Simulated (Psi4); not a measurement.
**Single-point calculation, with input and output: SiH3O2**

System: SiH3O2, multiplicity 2, SMILES [O][SiH2]O.
Method: MN15/cc-pVDZ, UKS (Psi4 1.11).

The geometry comes from this level: PBE0-D4/def2-TZVP.

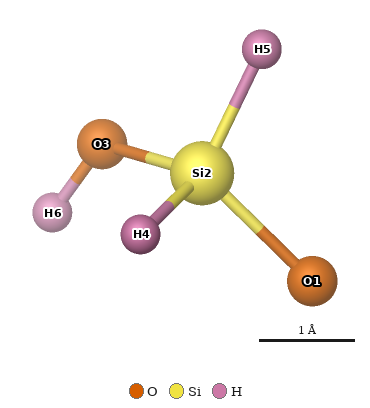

*The structure (ball-and-stick view, seen at a tilt; atoms are numbered from 1 in the order of the input).*

Bond lengths as drawn: H–O 0.96 Å, H–Si 1.48 to 1.49 Å and O–Si 1.63 to 1.65 Å.

## Input file (h3o2si.in)
```
memory 1600 mb

molecule mol {
  0 2
  O     -3.15943311    -0.92653272     0.21013755
  Si    -0.38833872     0.30311207    -0.49775386
  O      1.79467290     0.20824782     1.67902166
  H      0.22109796    -1.32337521    -2.72441815
  H     -0.66801819     3.01260139    -1.12249732
  H      2.27976560    -1.39518480     2.36801581
  units bohr
  symmetry c1
}

set basis cc-pVDZ
set reference uks
set puream true
set scf_type pk
set dft_radial_points 99
set dft_spherical_points 590
set d_convergence 1e-10
set e_convergence 1e-10
set maxiter 150

e_tot = energy('mn15')
```

Launch command:
```bash
psi4 h3o2si.in h3o2si.out -n 1
```

## Log
```
Psi4 1.11 release

   => Loading Basis Set <=

    Name: CC-PVDZ
    Role: ORBITAL
    Keyword: BASIS

         ---------------------------------------------------------
                                   SCF
                              UKS Reference
                        1 Threads,   1525 MiB Core
         ---------------------------------------------------------

  ==> Geometry <==

    Molecular point group: c1
    Full point group: C1

    Geometry (in Bohr), charge = 0, multiplicity = 2:

       Center              X                  Y                   Z               Mass
    ------------   -----------------  -----------------  -----------------  -----------------
         O           -2.669729246325    -0.883471768594    -0.024832933377    15.994914619570
         SI           0.101365143675     0.346173021406    -0.732724343377    27.976926534650
         O            2.284376763675     0.251308771406     1.444051176623    15.994914619570
         H            0.710801823675    -1.280314258594    -2.959388633377     1.007825032230
         H           -0.178314326325     3.055662341406    -1.357467803377     1.007825032230
         H            2.769469463675    -1.352123848594     2.133045326623     1.007825032230

  Running in c1 symmetry.

  Rotational constants: A =      0.90392  B =      0.24532  C =      0.20984 [cm^-1]
  Rotational constants: A =  27098.87936  B =   7354.54609  C =   6290.94347 [MHz]
  Nuclear repulsion =  110.735256139634899

  Charge       = 0
  Multiplicity = 2
  Electrons    = 33
  Nalpha       = 17
  Nbeta        = 16

  ==> Algorithm <==

  SCF Algorithm Type is PK.
  DIIS enabled.
  MOM disabled.
  Fractional occupation disabled.
  Guess Type is SAD.
  Energy threshold   = 1.00e-10
  Density threshold  = 1.00e-10
  Integral threshold = 1.00e-12

  ==> Primary Basis <==

  Basis Set: CC-PVDZ
    Blend: CC-PVDZ
    Number of shells: 29
    Number of basis functions: 61
    Number of Cartesian functions: 64
    Spherical Harmonics?: true
    Max angular momentum: 2

  ==> DFT Potential <==

   => LibXC <=

    Version 7.1.2

   => Composite Functional: MN15 <=

   MN15 Hybrid Meta-GGA Exchange-Correlation Functional

    Deriv               =              1
    GGA                 =           TRUE
    Meta                =           TRUE

    Exchange Hybrid     =           TRUE
    MP2 Hybrid          =          FALSE

   => Exchange Functionals <=

    1.0000   XC_HYB_MGGA_X_MN15

   => Exact (HF) Exchange <=

    0.4400               HF

   => Correlation Functionals <=

    1.0000   XC_MGGA_C_MN15

   => LibXC Density Thresholds  <==

    XC_MGGA_C_MN15:  1.00E-15
    XC_HYB_MGGA_X_MN15:  1.00E-15

   => Molecular Quadrature <=

    Radial Scheme          =       TREUTLER
    Pruning Scheme         =           NONE
    Nuclear Scheme         =       TREUTLER

    Blocking Scheme        =         OCTREE
    BS radius alpha        =              1
    Pruning alpha          =              1
    Radial Points          =             99
    Spherical Points       =            590
    Total Points           =         335270
    Total Blocks           =           2449
    Max Points             =            256
    Max Functions          =             61
    Weights Tolerance      =       1.00E-15

  ==> Integral Setup <==

  Using in-core PK algorithm.
   Calculation information:
      Number of atoms:                   6
      Number of AO shells:              29
      Number of primitives:            109
      Number of atomic orbitals:        64
      Number of basis functions:        61

      Integral cutoff                 1.00e-12
      Number of threads:                 1

  Performing in-core PK
  Using 3577772 doubles for integral storage.
  We computed 94380 shell quartets total.
  Whereas there are 94830 unique shell quartets.

  ==> DiskJK: Disk-Based J/K Matrices <==

    J tasked:                  Yes
    K tasked:                  Yes
    wK tasked:                  No
    Memory [MiB]:              105
    Schwarz Cutoff:          1E-12

  Cached 50.0% of DFT collocation blocks in 0.658 [GiB].

  Minimum eigenvalue in the overlap matrix is 1.9601248779E-02.
  Reciprocal condition number of the overlap matrix is 5.0607369525E-03.
    Using symmetric orthogonalization.

  ==> Pre-Iterations <==

  SCF Guess: Superposition of Atomic Densities via on-the-fly atomic UHF (no occupation information).

   -------------------------
    Irrep   Nso     Nmo
   -------------------------
     A         61      61
   -------------------------
    Total      61      61
   -------------------------

  ==> Iterations <==

                        Total Energy        Delta E     RMS |[F,P]|

   @UKS iter SAD:  -440.77537043485881   -4.40775e+02   0.00000e+00
   @UKS iter   1:  -441.11134357876648   -3.35973e-01   1.41398e-02 DIIS/ADIIS
   @UKS iter   2:  -440.37781509645595    7.33528e-01   2.54106e-02 DIIS/ADIIS
   @UKS iter   3:  -441.43057647265658   -1.05276e+00   3.24529e-03 DIIS/ADIIS
   @UKS iter   4:  -441.44007425508283   -9.49778e-03   2.74233e-03 DIIS/ADIIS
   @UKS iter   5:  -441.45218682479253   -1.21126e-02   6.30006e-04 DIIS/ADIIS
   @UKS iter   6:  -441.45382531118378   -1.63849e-03   1.72206e-04 DIIS/ADIIS
   @UKS iter   7:  -441.45406000156373   -2.34690e-04   6.33171e-05 DIIS
   @UKS iter   8:  -441.45408084937429   -2.08478e-05   2.45040e-05 DIIS
   @UKS iter   9:  -441.45409112814878   -1.02788e-05   1.60961e-05 DIIS
   @UKS iter  10:  -441.45410144577278   -1.03176e-05   1.25704e-05 DIIS
   @UKS iter  11:  -441.45411299197849   -1.15462e-05   9.56546e-06 DIIS
   @UKS iter  12:  -441.45412058738600   -7.59541e-06   7.90593e-06 DIIS
   @UKS iter  13:  -441.45412679908725   -6.21170e-06   6.17507e-06 DIIS
   @UKS iter  14:  -441.45413303522912   -6.23614e-06   1.69897e-06 DIIS
   @UKS iter  15:  -441.45413332682551   -2.91596e-07   5.20576e-07 DIIS
   @UKS iter  16:  -441.45413333281113   -5.98561e-09   2.63109e-07 DIIS
   @UKS iter  17:  -441.45413333307010   -2.58979e-10   8.39450e-08 DIIS
   @UKS iter  18:  -441.45413333309284   -2.27374e-11   1.97000e-08 DIIS
   @UKS iter  19:  -441.45413333309438   -1.53477e-12   4.63960e-09 DIIS
   @UKS iter  20:  -441.45413333309409    2.84217e-13   1.42880e-09 DIIS
   @UKS iter  21:  -441.45413333309438   -2.84217e-13   4.92143e-10 DIIS
   @UKS iter  22:  -441.45413333309455   -1.70530e-13   1.96231e-10 DIIS
   @UKS iter  23:  -441.45413333309477   -2.27374e-13   1.26036e-10 DIIS
   @UKS iter  24:  -441.45413333309443    3.41061e-13   5.42378e-11 DIIS
  Energy and wave function converged.

  ==> Post-Iterations <==

   Electrons on quadrature grid:
      Nalpha   =   17.0000001236 ; deviation = 1.236e-07
      Nbeta    =   16.0000001031 ; deviation = 1.031e-07
      Ntotal   =   33.0000002267 ; deviation = 2.267e-07

   @Spin Contamination Metric:   2.834383229E-03
   @S^2 Expected:                7.500000000E-01
   @S^2 Observed:                7.528343832E-01
   @S   Expected:                5.000000000E-01
   @S   Observed:                5.000000000E-01

    Orbital Energies [Eh]
    ---------------------

    Alpha Occupied:

       1A    -65.340672     2A    -18.877883     3A    -18.843469
       4A     -5.206661     5A     -3.735055     6A     -3.734072
       7A     -3.732300     8A     -1.063607     9A     -1.024621
      10A     -0.618468    11A     -0.521913    12A     -0.471511
      13A     -0.455471    14A     -0.432130    15A     -0.392283
      16A     -0.382810    17A     -0.356724

    Alpha Virtual:

      18A      0.070301    19A      0.082171    20A      0.124632
      21A      0.148855    22A      0.160582    23A      0.290136
      24A      0.300852    25A      0.373787    26A      0.398335
      27A      0.420104    28A      0.450484    29A      0.464660
      30A      0.531306    31A      0.673999    32A      0.744203
      33A      0.797047    34A      0.801396    35A      0.975982
      36A      1.012133    37A      1.051029    38A      1.066076
      39A      1.081196    40A      1.155926    41A      1.314363
      42A      1.359017    43A      1.416638    44A      1.457756
      45A      1.549344    46A      1.584750    47A      1.776653
      48A      1.835666    49A      1.909276    50A      1.964880
      51A      2.146024    52A      2.550891    53A      2.561994
      54A      2.617449    55A      2.688989    56A      2.784179
      57A      2.836121    58A      2.891889    59A      2.994540
      60A      3.069101    61A      3.567372

    Beta Occupied:

       1A    -65.340832     2A    -18.865123     3A    -18.843532
       4A     -5.206924     5A     -3.735349     6A     -3.734305
       7A     -3.732639     8A     -1.061957     9A     -0.968904
      10A     -0.616019    11A     -0.507165    12A     -0.449078
      13A     -0.437161    14A     -0.391179    15A     -0.368193
      16A     -0.358384

    Beta Virtual:

      17A     -0.134397    18A      0.070062    19A      0.083342
      20A      0.126629    21A      0.158670    22A      0.162584
      23A      0.290098    24A      0.301722    25A      0.375707
      26A      0.395272    27A      0.427045    28A      0.451423
      29A      0.466336    30A      0.531256    31A      0.674519
      32A      0.744997    33A      0.789414    34A      0.796596
      35A      1.008327    36A      1.019268    37A      1.058176
      38A      1.077463    39A      1.117493    40A      1.159459
      41A      1.314171    42A      1.357368    43A      1.416583
      44A      1.457992    45A      1.546598    46A      1.583385
      47A      1.800080    48A      1.832227    49A      1.913789
      50A      1.963465    51A      2.146204    52A      2.598372
      53A      2.632628    54A      2.643684    55A      2.737077
      56A      2.788325    57A      2.844091    58A      2.892701
      59A      3.011853    60A      3.072046    61A      3.567489

    Final Occupation by Irrep:
              A
    DOCC [    16 ]
    SOCC [     1 ]
    NA   [    17 ]
    NB   [    16 ]

  @UKS Final Energy:  -441.45413333309443

   => Energetics <=

    Nuclear Repulsion Energy =            110.7352561396348989
    One-Electron Energy =                -830.2182352371487468
    Two-Electron Energy =                 300.3265272024808041
    DFT Exchange-Correlation Energy =     -22.2976814380613746
    Empirical Dispersion Energy =           0.0000000000000000
    VV10 Nonlocal Energy =                  0.0000000000000000
    Total Energy =                       -441.4541333330944326

  UHF NO Occupations:
  HONO-2 :   15  A 1.9996136
  HONO-1 :   16  A 1.9993666
  HONO-0 :   17  A 1.0000000
  LUNO+0 :   18  A 0.0006334
  LUNO+1 :   19  A 0.0003864
  LUNO+2 :   20  A 0.0002529
  LUNO+3 :   21  A 0.0001102

Computation Completed

Properties will be evaluated at   0.000000,   0.000000,   0.000000 [a0]

Properties computed using the SCF density matrix

 Multipole Moments:

 ------------------------------------------------------------------------------------
     Multipole            Electronic (a.u.)      Nuclear  (a.u.)        Total (a.u.)
 ------------------------------------------------------------------------------------

 L = 1.  Multiply by 2.5417464519 to convert [e a0] to [Debye]
 Dipole X            :         -1.0725063            1.6382491            0.5657428
 Dipole Y            :         -0.5003724            0.2123426           -0.2880298
 Dipole Z            :          1.1070417           -1.0882060            0.0188357
 Magnitude           :                                                    0.6351227

 ------------------------------------------------------------------------------------

	total time  =         74 seconds =       1.23 minutes

    Psi4 run time: 0:01:13.23
```

## Key numbers

| quantity | value |
| --- | --- |
| outcome | converged |
| total energy | −441.454133 hartree |
| basis functions | 61 |
| ⟨S²⟩ | 0.753 |
| dipole moment | 1.61 D |
| hardware | 1 thread of Intel Xeon @ 2.50GHz (Skylake/Cascade Lake), 16 GiB of memory available, shared host |
| wall time | 75 s |
| peak memory | 1 GiB |
